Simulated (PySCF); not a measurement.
# C8H9N: a tour of settings, part 2 of 2

PySCF 2.14.0. Atoms count from 0.

## 6. Indirect couplings: BHandHLYP/MINI

What the job is given:

```
{"job": {"kind": "j", "xc": "BHandHLYP", "basis": "MINI", "scf": {"max_cycle": 62}}, "charge": 0, "multiplicity": 1}
C      1.423091    -0.050761     0.258851
C      1.249319     0.373466    -0.314008
C      0.545940     0.444485    -0.501123
C      0.033731     0.086235    -0.108357
C     -0.723132     0.146286    -0.286008
C     -1.195235    -0.487587    -0.176438
C     -1.259501     0.132163     0.304535
N      0.204361    -0.321458     0.439251
C      0.876775    -0.385756     0.614724
H      1.965334    -0.118282     0.423464
H      1.656664     0.645083    -0.609440
H      0.390945     0.771436    -0.943163
H     -0.833169     0.483920    -0.735674
H     -0.945440    -0.957180     0.030064
H     -1.606299    -0.584904    -0.560769
H     -1.716163     0.471957     0.259458
H     -1.052575     0.078658     0.833499
H      0.980721    -0.724419     1.064968
```

Method: BHandHLYP/MINI indirect spin-spin coupling, non-relativistic, gas phase.

Output:

```text
final grid: 149008 points
cycle   1  E = -336.2433020828  dE =  4.801e+01  |g| = 1.028e+00  |ddm| = 1.909e+01
cycle   2  E = -336.3884697313  dE = -1.452e-01  |g| = 3.959e-01  |ddm| = 6.313e+00
cycle   3  E = -336.4134129312  dE = -2.494e-02  |g| = 4.214e-02  |ddm| = 1.626e+00
cycle   4  E = -336.4137153287  dE = -3.024e-04  |g| = 3.832e-03  |ddm| = 1.608e-01
cycle   5  E = -336.4137183777  dE = -3.049e-06  |g| = 5.849e-04  |ddm| = 1.738e-02
cycle   6  E = -336.4137184533  dE = -7.556e-08  |g| = 1.396e-04  |ddm| = 2.589e-03
cycle   7  E = -336.4137184579  dE = -4.578e-09  |g| = 2.083e-05  |ddm| = 6.159e-04
cycle   8  E = -336.4137184580  dE = -1.219e-10  |g| = 2.908e-06  |ddm| = 9.059e-05
converged SCF energy = -336.4137184580

Indirect spin-spin couplings (Hz)
  i      j    bonds     total        FC       PSO       DSO        SD
  0 C    9 H    1     13.926     5.125    -6.647    15.448         -
  0 C   10 H    2    -10.816    -3.172    -6.724    -0.921         -
  0 C   11 H    3     -1.774     2.972    -0.795    -3.950         -
  0 C   12 H    5     -2.298    -0.625     0.905    -2.579         -
  0 C   13 H    6     -1.607    -0.090    -0.049    -1.468         -
  0 C   14 H    6     -2.184     0.037     0.037    -2.257         -
  0 C   15 H    6     -2.180     0.034     0.041    -2.254         -
  0 C   16 H    6     -1.596    -0.089    -0.049    -1.458         -
  0 C   17 H    2     -8.162    -1.451    -5.942    -0.769         -
  1 C    9 H    2    -11.391    -3.085    -7.263    -1.043         -
  1 C   10 H    1     10.191     2.155    -7.341    15.377         -
  1 C   11 H    2    -11.689    -3.821    -7.267    -0.601         -
  1 C   12 H    4     -1.037     0.779    -0.056    -1.760         -
  1 C   13 H    5     -1.126     0.599     0.079    -1.804         -
  1 C   14 H    5     -2.011    -0.021     0.170    -2.160         -
  1 C   15 H    5     -2.013    -0.023     0.170    -2.159         -
  1 C   16 H    5     -1.114     0.610     0.075    -1.800         -
  1 C   17 H    3     -1.944     2.419    -0.287    -4.076         -
  2 C    9 H    3     -1.030     3.636    -0.769    -3.897         -
  2 C   10 H    2     -9.888    -2.740    -6.624    -0.524         -
  2 C   11 H    1     12.015     2.565    -7.701    17.151         -
  2 C   12 H    3      0.139     0.292    -2.694     2.541         -
  2 C   13 H    4     -1.576     0.243    -0.015    -1.804         -
  2 C   14 H    4     -1.416    -0.013     0.538    -1.941         -
  2 C   15 H    4     -1.419    -0.011     0.534    -1.942         -
  2 C   16 H    4     -1.569     0.249    -0.017    -1.801         -
  2 C   17 H    4     -0.883     0.329     2.732    -3.944         -
  3 C    9 H    4     -0.273    -0.179     3.154    -3.249         -
  3 C   10 H    3     -3.911    -0.380    -0.465    -3.066         -
  3 C   11 H    2     -1.058     5.624    -7.810     1.127         -
  3 C   12 H    2     -0.555     0.414    -3.135     2.166         -
  3 C   13 H    3     10.560     9.865    -1.507     2.202         -
  3 C   14 H    3     -1.586     0.155     0.449    -2.190         -
  3 C   15 H    3     -1.588     0.160     0.447    -2.195         -
  3 C   16 H    3     10.546     9.848    -1.504     2.202         -
  3 C   17 H    3     -2.896     1.600    -0.543    -3.954         -
  4 C    9 H    5     -1.665     0.576     0.589    -2.831         -
  4 C   10 H    4     -1.697    -0.065     0.631    -2.263         -
  4 C   11 H    3      5.115     3.915    -1.174     2.374         -
  4 C   12 H    1     24.750     4.965     0.473    19.312         -
  4 C   13 H    2      2.808     3.316    -0.646     0.138         -
  4 C   14 H    2     -1.940    -1.673    -0.144    -0.124         -
  4 C   15 H    2     -1.937    -1.670    -0.144    -0.124         -
  4 C   16 H    2      2.826     3.329    -0.647     0.143         -
  4 C   17 H    4     -2.450     0.278     0.104    -2.832         -
  5 C    9 H    6     -1.976    -0.058     0.325    -2.243         -
  5 C   10 H    5     -1.909     0.008     0.400    -2.317         -
  5 C   11 H    4     -1.986    -0.452     0.250    -1.784         -
  5 C   12 H    2     -2.864    -1.916    -0.112    -0.836         -
  5 C   13 H    1     15.068     0.499    -1.913    16.482         -
  5 C   14 H    1     21.897     7.019     0.080    14.797         -
  5 C   15 H    2     -2.778    -0.390    -0.906    -1.481         -
  5 C   16 H    2     -3.031    -0.655    -1.399    -0.977         -
  5 C   17 H    5     -1.014     0.429     0.050    -1.493         -
  6 C    9 H    6     -1.968    -0.059     0.329    -2.238         -
  6 C   10 H    5     -1.910     0.007     0.399    -2.316         -
  6 C   11 H    4     -1.987    -0.452     0.249    -1.784         -
  6 C   12 H    2     -2.870    -1.922    -0.113    -0.835         -
  6 C   13 H    2     -3.034    -0.662    -1.400    -0.972         -
  6 C   14 H    2     -2.769    -0.376    -0.903    -1.490         -
  6 C   15 H    1     21.891     7.013     0.074    14.804         -
  6 C   16 H    1     15.076     0.500    -1.908    16.484         -
  6 C   17 H    5     -1.011     0.431     0.050    -1.491         -
  7 N    9 H    3     -1.189    -3.695     0.930     1.577         -
  7 N   10 H    4      0.392     0.193    -1.332     1.530         -
  7 N   11 H    3     -0.387    -1.785    -0.274     1.672         -
  7 N   12 H    3      0.763    -1.916     1.221     1.458         -
  7 N   13 H    4      0.832     2.291     0.460    -1.920         -
  7 N   14 H    4      0.501     0.121    -0.477     0.857         -
  7 N   15 H    4      0.505     0.123    -0.476     0.859         -
  7 N   16 H    4      0.818     2.279     0.457    -1.918         -
  7 N   17 H    2      7.533     2.133     5.719    -0.319         -
  8 C    9 H    2    -10.080    -1.942    -7.628    -0.511         -
  8 C   10 H    3     -3.673     0.585    -0.387    -3.871         -
  8 C   11 H    4     -0.744     0.345     2.837    -3.926         -
  8 C   12 H    4     -2.356     0.693     0.413    -3.462         -
  8 C   13 H    5     -1.024    -0.088    -0.487    -0.449         -
  8 C   14 H    5     -2.525    -0.119     0.161    -2.568         -
  8 C   15 H    5     -2.520    -0.119     0.164    -2.566         -
  8 C   16 H    5     -0.999    -0.081    -0.480    -0.438         -
  8 C   17 H    1     -0.939   -11.487    -6.207    16.754         -
  9 H   10 H    3     13.662    16.642    -2.883    -0.098         -
  9 H   11 H    4    -14.903    -0.716     1.148   -15.335         -
  9 H   12 H    6     -8.308    -0.033     2.486   -10.762         -
  9 H   13 H    7     -5.895     0.011     1.080    -6.986         -
  9 H   14 H    7     -7.006    -0.032     1.600    -8.574         -
  9 H   15 H    7     -6.992    -0.032     1.600    -8.560         -
  9 H   16 H    7     -5.865     0.011     1.074    -6.950         -
  9 H   17 H    3     13.848    16.497    -3.073     0.424         -
 10 H   11 H    3     15.128    16.872    -3.264     1.520         -
 10 H   12 H    5     -4.907     0.214     1.202    -6.323         -
 10 H   13 H    6     -6.788     0.100     1.673    -8.561         -
 10 H   14 H    6     -6.206     0.022     1.641    -7.869         -
 10 H   15 H    6     -6.204     0.025     1.640    -7.869         -
 10 H   16 H    6     -6.779     0.106     1.670    -8.555         -
 10 H   17 H    4    -14.318    -0.313     1.699   -15.703         -
 11 H   12 H    4      3.924    -9.928    -6.372    20.224         -
 11 H   13 H    5     -6.796     0.299     1.956    -9.051         -
 11 H   14 H    5     -3.903    -0.047     1.278    -5.134         -
 11 H   15 H    5     -3.908    -0.047     1.278    -5.139         -
 11 H   16 H    5     -6.796     0.295     1.955    -9.045         -
 11 H   17 H    5    -11.263     1.543     4.059   -16.865         -
 12 H   13 H    3     -8.491     5.851     5.009   -19.351         -
 12 H   14 H    3     10.352     9.731    -1.775     2.396         -
 12 H   15 H    3     10.367     9.741    -1.776     2.403         -
 12 H   16 H    3     -8.494     5.839     5.009   -19.342         -
 12 H   17 H    5    -10.016     1.029     2.417   -13.462         -
 13 H   14 H    2    -13.128    -9.783     5.001    -8.346         -
 13 H   15 H    3     -6.105     9.889     3.863   -19.857         -
 13 H   16 H    3     12.078    11.448    -2.441     3.071         -
 13 H   17 H    6     -0.990    -0.118    -0.722    -0.150         -
 14 H   15 H    3      9.187    11.238    -1.169    -0.883         -
 14 H   16 H    3     -6.106     9.897     3.864   -19.866         -
 14 H   17 H    6     -6.926    -0.025     1.643    -8.543         -
 15 H   16 H    2    -13.140    -9.761     5.003    -8.383         -
 15 H   17 H    6     -6.924    -0.026     1.644    -8.542         -
 16 H   17 H    6     -0.960    -0.107    -0.718    -0.134         -
```

Wall time 4.3 s (1 thread of Intel Xeon 6975P-C, shared host).

A normal end doesn't make this result sound: all coordinates were scaled by 0.529, as when Å and bohr are mixed up; the basis MINI is minimal.

## 7. Comparing the runs: electronic excitations

Excitations and ground-state properties, with basis size and wall time:

```csv
run,lowest singlet (eV),brightest (eV),f,gap (eV),α (Å³),μ (D),functions,time
KT3/def2-SVPD,4.62,4.89,0.058,4.40,14.61,1.48,252,45 s
B97-2/3-21G,5.00,6.52,0.360,6.31,11.35,1.64,99,7.4 s
```

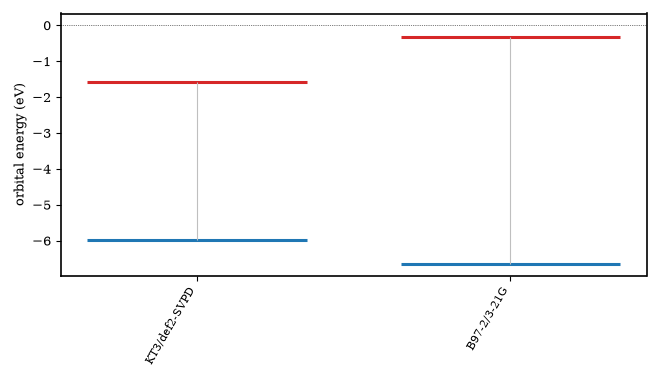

HOMO (blue) and LUMO (red) run by run.

## 8. Summary of results

This closing draws on all 2 parts.

```
                                     quantity                                            value
               lowest singlet (KT3/def2-SVPD)                      4.62 eV (269 nm), f = 0.003
     brightest single state of those computed                      state 3, 4.89 eV, f = 0.058
                               lowest triplet                                          4.06 eV
largest coupling of the table (PBE0/pcSseg-1)                         1J(C,H) C8–H17, 171.0 Hz
                  range of the lowest singlet                                  4.62 to 5.00 eV
                property runs in this session  5, of which 1 failed and 1 gave unsound results
```

Single values in the summary come from the first sound run of each kind (KT3/def2-SVPD; PBE0/pcSseg-1), which need not be the best level. The first singlet state (HOMO−1→LUMO 0.98) lies at 4.62 eV and is weak; of the 3 states computed, the strongest absorption comes from state 3 at 4.89 eV (the last computed, so partners may be missing). The lowest triplet lies 0.55 eV below the lowest singlet (triplets in Tamm-Dancoff, singlets in full TDDFT). Of the pairs tabulated at PBE0/pcSseg-1, C8–H17 couples most strongly (171.0 Hz; Fermi contact 170.1 Hz). Couplings across rotatable bonds belong to this one conformer; where others are populated, the observed values are averages. The lowest singlet runs from 4.62 eV (KT3/def2-SVPD) to 5.00 eV (B97-2/3-21G), while the orbital gap spans 4.40 to 6.31 eV. Some runs use the Tamm-Dancoff approximation and others full TDDFT, which shifts states apart from functional and basis. The lowest state need not be the same one in every run. The runs solved for a few states only, so the brightest column depends on that window. Couplings from bases without tight functions are rough.
